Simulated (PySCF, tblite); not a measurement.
**C₄H₈GeS₂Si: geometry, infrared bands and NMR shifts**

What infrared bands and NMR shifts should C₄H₈GeS₂Si (`[GeH3][S][SiH2]c1cccs1`) show?

Computed with tblite 0.8.0 and PySCF 2.14.0, with density-fitted response routines of our own, on a single molecule in the gas phase. Atoms are numbered from 0 throughout.

### 1 The molecule as given

16 atoms, charge 0, multiplicity 1; geometry from: force field or distance geometry start.

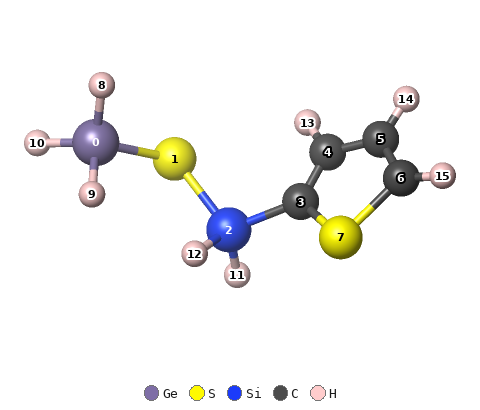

The starting geometry (germanium purple, sulfur yellow, silicon blue, carbon dark grey, hydrogen pink), atoms numbered.

### 2 Geometry optimisation with GFN2-xTB

What the job is given:

```
{"job": {"kind": "relax", "xc": "GFN2-xTB", "basis": "xTB"}, "charge": 0, "multiplicity": 1}
Ge    -3.512700     0.905700    -0.155300
S     -1.935700    -0.489100    -0.834800
Si    -0.723800    -1.197100     0.813600
C      0.997100    -0.556500     0.691000
C      1.619100    -0.167000    -0.425400
C      2.892600     0.265100    -0.304400
C      3.414700     0.254100     0.946100
S      1.986800    -0.421000     2.031100
H     -3.188600     2.375100    -0.514400
H     -3.540200     0.849100     1.407700
H     -4.922400     0.503200    -0.647200
H     -0.734300    -2.668100     0.814900
H     -1.374400    -0.635700     2.041700
H      1.111800    -0.192100    -1.420000
H      3.490300     0.622200    -1.168800
H      4.412500     0.561100     1.247900
```

Command:

```bash
> OMP_NUM_THREADS=1 python probes_run.py task.json out
```

The driver reads the jobs from task.json and runs them one after another.

Output:

```text
step      E/eV     max force
  0    -620.00273    3.970
  1    -620.38683    2.282
  2    -620.57162    1.182
  3    -620.65290    0.772
  4    -620.67945    0.583
  5    -620.71671    0.441
  6    -620.73154    0.342
  7    -620.74211    0.276
  8    -620.75225    0.279
  9    -620.76102    0.239
 10    -620.76668    0.226
 11    -620.77026    0.152
 12    -620.77291    0.146
 13    -620.77542    0.150
 14    -620.77839    0.146
 15    -620.78176    0.151
 16    -620.78463    0.153
 17    -620.78623    0.105
 18    -620.78699    0.060
 19    -620.78746    0.055
 20    -620.78795    0.070
 21    -620.78855    0.085
 22    -620.78931    0.087
 23    -620.79013    0.101
 24    -620.79087    0.089
 25    -620.79142    0.059
 26    -620.79183    0.058
 27    -620.79223    0.060
 28    -620.79272    0.090
 29    -620.79334    0.095
 30    -620.79412    0.093
 31    -620.79502    0.087
 32    -620.79586    0.074
 33    -620.79648    0.064
 34    -620.79687    0.050
 35    -620.79713    0.048
 36    -620.79737    0.045
 37    -620.79771    0.069
 38    -620.79817    0.077
 39    -620.79865    0.063
 40    -620.79897    0.043
 41    -620.79914    0.042
 42    -620.79929    0.039
 43    -620.79954    0.055
 44    -620.79999    0.079
 45    -620.80062    0.084
 46    -620.80122    0.068
 47    -620.80162    0.049
 48    -620.80193    0.066
 49    -620.80238    0.097
 50    -620.80308    0.110
 51    -620.80394    0.097
 52    -620.80480    0.070
 53    -620.80566    0.081
 54    -620.80663    0.095
 55    -620.80780    0.104
 56    -620.80897    0.096
 57    -620.80984    0.073
 58    -620.81053    0.063
 59    -620.81137    0.108
 60    -620.81206    0.173
 61    -620.81350    0.137
 62    -620.81465    0.066
 63    -620.81525    0.045
 64    -620.81554    0.047
 65    -620.81619    0.052
 66    -620.81708    0.069
 67    -620.81851    0.105
 68    -620.82034    0.160
 69    -620.82254    0.189
 70    -620.82467    0.171
 71    -620.82670    0.170
 72    -620.82904    0.137
 73    -620.83181    0.141
 74    -620.83393    0.148
 75    -620.83656    0.118
 76    -620.83827    0.105
 77    -620.83926    0.087
 78    -620.84045    0.070
 79    -620.84121    0.072
 80    -620.84247    0.082
 81    -620.84387    0.090
 82    -620.84591    0.101
 83    -620.84719    0.077
 84    -620.84784    0.044
 85    -620.84806    0.037
 86    -620.84821    0.032
 87    -620.84837    0.036
 88    -620.84854    0.034
 89    -620.84870    0.034
 90    -620.84886    0.036
 91    -620.84901    0.041
 92    -620.84920    0.049
 93    -620.84947    0.052
 94    -620.84981    0.046
 95    -620.85012    0.043
 96    -620.85033    0.037
 97    -620.85048    0.032
 98    -620.85065    0.038
 99    -620.85090    0.039
100    -620.85117    0.033
101    -620.85134    0.033
102    -620.85148    0.033
103    -620.85169    0.034
104    -620.85204    0.040
105    -620.85248    0.045
106    -620.85283    0.032
107    -620.85292    0.062
108    -620.85312    0.039
109    -620.85320    0.026
110    -620.85333    0.023
111    -620.85354    0.034
112    -620.85374    0.046
113    -620.85401    0.050
114    -620.85434    0.045
115    -620.85480    0.042
116    -620.85541    0.062
117    -620.85624    0.080
118    -620.85741    0.098
119    -620.85907    0.102
120    -620.86104    0.105
121    -620.86303    0.093
122    -620.86476    0.101
123    -620.86651    0.101
124    -620.86830    0.121
125    -620.86892    0.141
126    -620.87059    0.098
127    -620.87134    0.100
128    -620.87213    0.058
129    -620.87317    0.102
130    -620.87481    0.141
131    -620.87588    0.116
132    -620.87679    0.071
133    -620.87754    0.064
134    -620.87822    0.062
135    -620.87867    0.068
136    -620.87926    0.053
137    -620.87960    0.029
138    -620.87985    0.026
139    -620.88003    0.040
140    -620.88022    0.039
141    -620.88043    0.040
142    -620.88068    0.044
143    -620.88096    0.042
144    -620.88118    0.033
145    -620.88125    0.034
146    -620.88142    0.026
147    -620.88152    0.021
148    -620.88164    0.020
149    -620.88170    0.019
150    -620.88174    0.017
151    -620.88177    0.012
152    -620.88179    0.009
```

Relaxation path: (not every step is listed)

```
step  energy from step 0 (eV)  largest force (eV/Å)
   0                   0.0000                3.9700
   1                  -0.3841                2.2823
   2                  -0.5689                1.1817
   3                  -0.6502                0.7720
   4                  -0.6767                0.5832
   5                  -0.7140                0.4413
   6                  -0.7288                0.3420
   7                  -0.7394                0.2759
   8                  -0.7495                0.2793
  21                  -0.7858                0.0851
  34                  -0.7941                0.0500
  47                  -0.7989                0.0492
  60                  -0.8093                0.1726
  73                  -0.8291                0.1406
  86                  -0.8455                0.0324
  99                  -0.8482                0.0394
 112                  -0.8510                0.0463
 125                  -0.8662                0.1408
 138                  -0.8771                0.0257
 147                  -0.8788                0.0207
 148                  -0.8789                0.0196
 149                  -0.8790                0.0194
 150                  -0.8790                0.0170
 151                  -0.8790                0.0122
 152                  -0.8791                0.0091
```

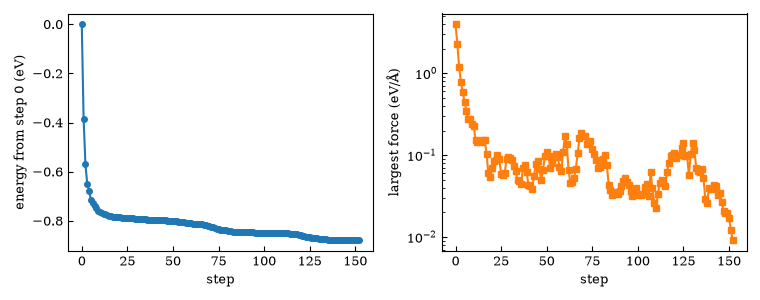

Energy and force, step by step.

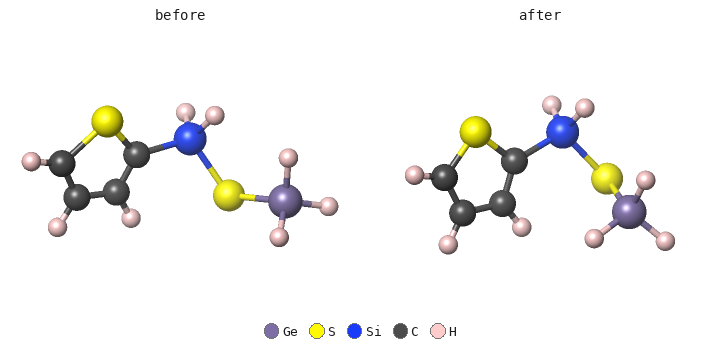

Before and after, at one scale.

Distances of close pairs at the start and the end, largest changes first:

```
   bond  before (Å)  after (Å)  change (Å)
  C6–S7       1.916      1.717      -0.199
  C3–S7       1.671      1.737      +0.066
 Ge0–H9       1.564      1.503      -0.061
  C4–C5       1.350      1.410      +0.059
Ge0–H10       1.546      1.497      -0.050
 Ge0–H8       1.547      1.503      -0.044
 C4–H13       1.117      1.078      -0.039
Si2–H12       1.499      1.463      -0.035
```

The next job starts from the end point, and lists it.

### 3 Infrared spectrum with GFN2-xTB

What the job is given:

```
{"job": {"kind": "ir", "xc": "GFN2-xTB", "basis": "xTB"}, "charge": 0, "multiplicity": 1}
Ge    -2.740071     0.868866    -0.264389
S     -2.277192    -1.269176    -0.440976
Si    -0.845290    -1.501091     1.157729
C      0.726437    -0.589538     0.724918
C      1.104279     0.014222    -0.441119
C      2.399576     0.568701    -0.397988
C      3.002482     0.377857     0.804068
S      1.998939    -0.478357     1.902667
H     -1.579808     1.745718    -0.644676
H     -3.148671     1.227411     1.137130
H     -3.880161     1.137120    -1.196454
H     -0.653920    -2.945515     1.203648
H     -1.420804    -0.969839     2.393956
H      0.468202     0.050796    -1.310120
H      2.859510     1.082353    -1.223195
H      3.978894     0.689415     1.118357
```

Output:

```text
mode    cm-1     km/mol
  1      21.6      0.85
  2      44.4      0.86
  3      65.9      0.71
  4      91.4      2.52
  5     105.5      1.55
  6     148.4      1.71
  7     198.4      2.27
  8     382.2      9.81
  9     400.0     27.04
 10     407.6     11.91
 11     479.3      4.71
 12     488.9    120.66
 13     496.7     57.74
 14     530.9     68.94
 15     537.5     44.14
 16     589.0      1.00
 17     641.7      3.66
 18     700.5    549.32
 19     731.1      4.10
 20     747.8      7.69
 21     750.3    244.42
 22     768.0    414.78
 23     819.2     45.75
 24     828.6     95.86
 25     841.5    139.91
 26     847.4      9.37
 27     854.7      6.56
 28     990.5     79.82
 29    1074.5      1.07
 30    1099.5      7.80
 31    1182.7     11.39
 32    1328.8      2.71
 33    1435.3     39.91
 34    1535.1     21.59
 35    1916.3    102.44
 36    1990.9    408.71
 37    2040.2    405.91
 38    2247.4    220.56
 39    2310.6    186.98
 40    3100.2     20.34
 41    3129.7     17.20
 42    3162.4      7.31
```

The strongest bands and the atoms that carry them (share of the mass-weighted mode):

```
cm⁻¹  km/mol                       atoms
 700   549.3          H11 46 %, H12 34 %
 750   244.4          H12 47 %, H11 44 %
 768   414.8  H10 34 %, H8 26 %, H9 26 %
 842   139.9            H8 47 %, H9 38 %
1991   408.7            H8 51 %, H9 47 %
2040   405.9                    H10 83 %
2247   220.6                    H12 96 %
2311   187.0                    H11 96 %
```

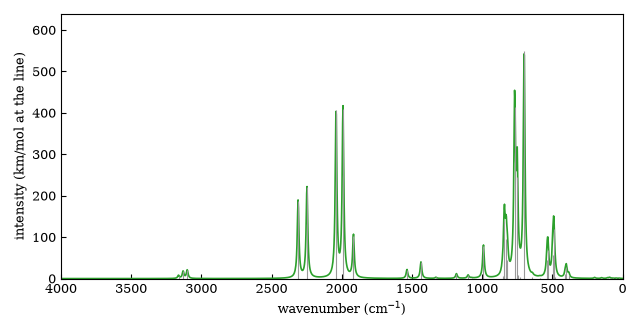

The infrared spectrum from these modes, unscaled. Lines are broadened to a width of 14 cm⁻¹ (Lorentzian).

### 4 Shielding tensors: PBE0/pcSseg-1

The job, as its differences from that of step 3:

```diff
@@ -1,2 +1,2 @@
-{"job": {"kind": "ir", "xc": "GFN2-xTB", "basis": "xTB"}, "charge": 0, "multiplicity": 1}
+{"job": {"kind": "nmr", "xc": "PBE0", "basis": "pcSseg-1"}, "charge": 0, "multiplicity": 1}
 Ge    -2.740071     0.868866    -0.264389
```

With the program's defaults for keys left out, this is: GIAO PBE0/pcSseg-1 NMR shielding, non-relativistic, gas phase.

Output:

```text
coarse grid: 66960 points
cycle   1  E = -3318.9379603019  dE =  4.950e-01  |g| = 9.235e-01  |ddm| = 4.104e+00
cycle   2  E = -3318.8828603647  dE =  5.510e-02  |g| = 9.987e-01  |ddm| = 1.294e+00
cycle   3  E = -3319.0100440548  dE = -1.272e-01  |g| = 1.626e-01  |ddm| = 9.363e-01
cycle   4  E = -3319.0160206820  dE = -5.977e-03  |g| = 8.146e-02  |ddm| = 2.832e-01
cycle   5  E = -3319.0176585009  dE = -1.638e-03  |g| = 1.033e-02  |ddm| = 9.056e-02
cycle   6  E = -3319.0176854316  dE = -2.693e-05  |g| = 3.362e-03  |ddm| = 1.613e-02
cycle   7  E = -3319.0176882322  dE = -2.801e-06  |g| = 9.398e-04  |ddm| = 4.500e-03
final grid: 136264 points
cycle   8  E = -3319.0177375932  dE =  3.732e-07  |g| = 1.544e-03  |ddm| = 2.970e-03
cycle   9  E = -3319.0177359056  dE =  1.688e-06  |g| = 2.929e-03  |ddm| = 4.384e-03
cycle  10  E = -3319.0177382157  dE = -2.310e-06  |g| = 2.429e-04  |ddm| = 2.934e-03
cycle  11  E = -3319.0177382306  dE = -1.491e-08  |g| = 2.984e-05  |ddm| = 2.381e-04
cycle  12  E = -3319.0177382308  dE = -2.310e-10  |g| = 5.728e-06  |ddm| = 3.760e-05
converged SCF energy = -3319.0177382308

GIAO shielding tensors (ppm)
atom      isotropic    diamagn.    paramagn.     s11        s22        s33       span
  0 Ge    1493.578    2757.687   -1264.109   1367.264   1444.292   1669.178    301.914
  1 S      839.826    1059.484    -219.658    797.801    846.110    875.568     77.767
  2 Si     382.979     879.413    -496.433    331.108    387.367    430.462     99.354
  3 C       49.946     263.101    -213.156    -23.368     27.490    145.714    169.082
  4 C       43.362     250.593    -207.231    -43.809     24.699    149.196    193.005
  5 C       55.118     253.511    -198.392    -27.305     40.228    152.432    179.737
  6 C       42.893     262.954    -220.061    -49.364     37.056    140.989    190.353
  7 S      249.314    1057.093    -807.779     86.284    261.879    399.779    313.496
  8 H       27.109      30.725      -3.616     18.573     24.821     37.935     19.362
  9 H       27.287      29.314      -2.027     20.426     22.552     38.883     18.456
 10 H       27.211      28.842      -1.631     19.991     21.650     39.991     19.999
 11 H       26.131      27.795      -1.664     20.909     25.181     32.302     11.392
 12 H       26.242      28.657      -2.415     21.120     25.894     31.711     10.591
 13 H       23.998      33.498      -9.500     19.554     23.580     28.861      9.307
 14 H       24.335      30.868      -6.534     20.925     25.316     26.763      5.839
 15 H       24.032      30.177      -6.145     21.072     23.767     27.258      6.186
```

Wall time 86 s (1 thread of Arm Neoverse V1, shared host); peak memory 0.98 GiB.

The references, computed at this level on geometries of the same kind, shield at (ppm): ¹H TMS 31.72, ¹³C TMS 186.9, ²⁹Si TMS 349.2, ³³S CS2 504, ⁷³Ge GeMe4 1331. Their shielding less the atom's gives the shift. The references are single molecules in the gas phase. Atoms listed in one row are averaged.

```
      atoms                                          environment  σ (ppm)  δ (ppm)
         C6                  aromatic CH next to the ring sulfur     42.9    144.0
         C4                                          aromatic CH     43.4    143.6
         C3  substituted aromatic carbon next to the ring sulfur     49.9    137.0
         C5                                          aromatic CH     55.1    131.8
        H13                           hydrogen on an aromatic CH    24.00     7.72
        H15   hydrogen on an aromatic CH next to the ring sulfur    24.03     7.68
        H14                           hydrogen on an aromatic CH    24.33     7.38
   H11, H12                 hydrogen on a silicon bonded to C, S    26.19     5.53
H8, H9, H10                  hydrogen on a germanium bonded to S    27.20     4.51
        Ge0                           germanium bonded to S, 3 H     1494     -163
         S7                                 aromatic ring sulfur      249      254
         S1                              sulfur bonded to Ge, Si      840     -336
        Si2                          silicon bonded to C, S, 2 H    383.0    -33.8
```

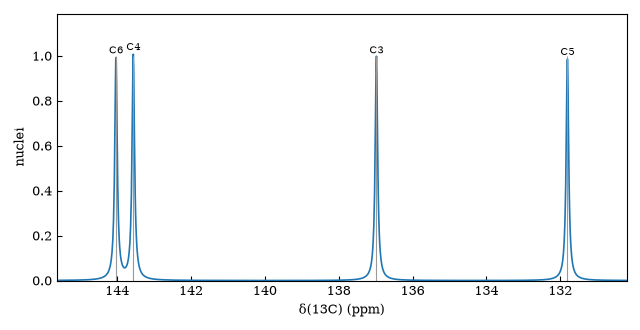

¹³C lines at the computed shifts, without couplings. Lines are broadened to a width of 0.08 ppm (Lorentzian).

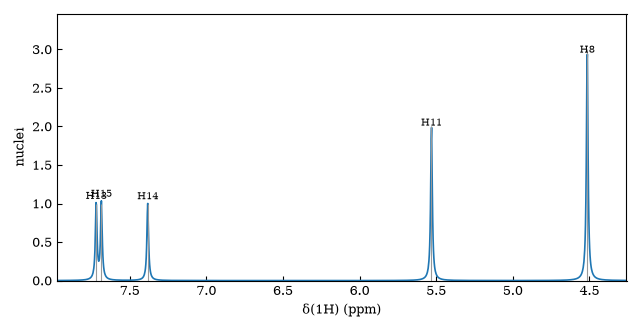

¹H lines at the computed shifts, without couplings. Lines are broadened to a width of 0.01 ppm (Lorentzian).

The run also stored atomic charges by several schemes (e):

```
atoms  Mulliken    IAO  Hirshfeld  ESP fit
  Ge0      0.13   0.44       0.29     0.23
   S1     -0.45  -0.41      -0.17    -0.31
  Si2      0.74   0.70       0.30     0.31
   C3     -0.61  -0.46      -0.14    -0.20
   C4     -0.02  -0.16      -0.06     0.03
   C5     -0.05  -0.18      -0.07    -0.28
   C6     -0.27  -0.31      -0.08    -0.22
   S7      0.27   0.34       0.11     0.06
```

Mulliken charges:

Ge0 0.13; S1 -0.45; Si2 0.74; C3 -0.61; C4 -0.02; C5 -0.05; C6 -0.27; S7 0.27; H8 0.00; H9 0.01; H10 0.02; H11 -0.05; H12 -0.05; H13 0.10; H14 0.10; H15 0.13

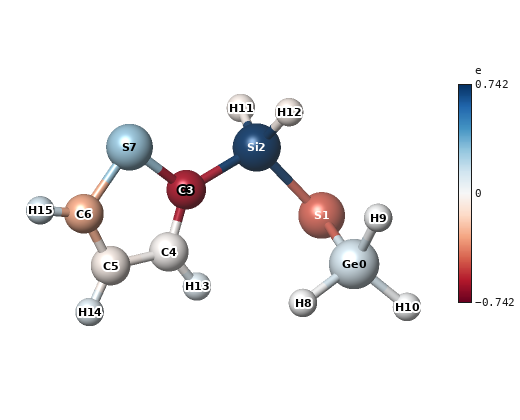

Mulliken charges, as colours on the atoms.

Mayer bond orders: Ge0–S1 1.02, S1–Si2 0.93, Si2–C3 0.82, C3–C4 1.57, C4–C5 1.29, C5–C6 1.57, C6–S7 1.19, S7–C3 1.15.

Ring of atoms C3, C4, C5, C6, S7: NICS(0) -12.3, NICS(1) -11.7, NICS(1)zz -27.7 ppm (means of both faces).

### 5 What came out

| quantity | value |
| --- | --- |
| strongest single infrared mode (GFN2-xTB) | 700 cm⁻¹, 549 km/mol |
| zero-point energy (GFN2-xTB) | 60.1 kcal/mol |
| ¹³C shifts against TMS (PBE0/pcSseg-1) | 144.0, 143.6, 137.0, 131.8 ppm |
| ¹H shifts against TMS (PBE0/pcSseg-1, means over atoms taken as alike) | 7.72, 7.68, 7.38, 5.53, 4.51 ppm |
| ⁷³Ge shifts against GeMe4 (PBE0/pcSseg-1) | -163 ppm |
| ³³S shifts against CS2 (PBE0/pcSseg-1) | 254, -336 ppm |
| ²⁹Si shifts against TMS (PBE0/pcSseg-1) | -33.8 ppm |

The optimisation took 152 steps and gained 0.879 eV; among the close pairs (by a distance rule), C6–S7 changed most, from 1.916 to 1.717 Å. No mode is imaginary among the 42: a minimum at this level. The strongest single mode, at 700 cm⁻¹, moves mainly H11 and H12. Unscaled tight-binding wavenumbers are off by several per cent, some by more. Its intensities can rank the bands wrongly. NICS(1)zz of -28 ppm above the planar ring from C3 marks a diatropic (aromatic) ring current. Spin-orbit coupling is left out, which matters for shieldings and couplings at and beside the heavy atoms.
